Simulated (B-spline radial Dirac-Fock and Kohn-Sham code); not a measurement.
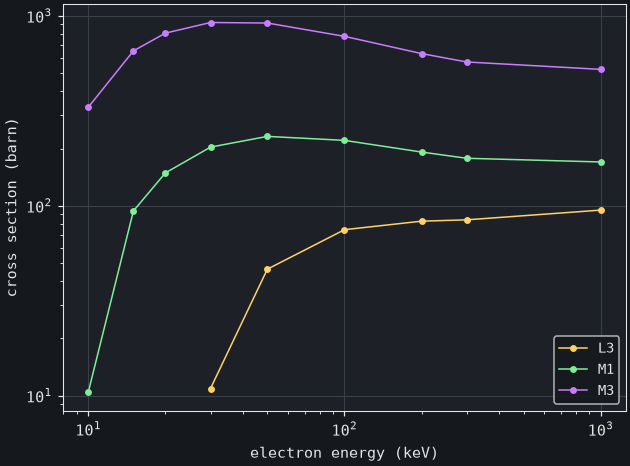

Inner-shell ionisation cross sections by electron impact. The figure is for atomic Hs. Method: the relativistic binary-encounter-Bethe model (direct ionisation alone) (computed with a B-spline radial code). The model is low by up to a factor of two for deep shells of heavy atoms.

What are the binding energy and the largest computed cross section of L3?

Answer. 25.17 keV; 94.8 b at 1.0 MeV.
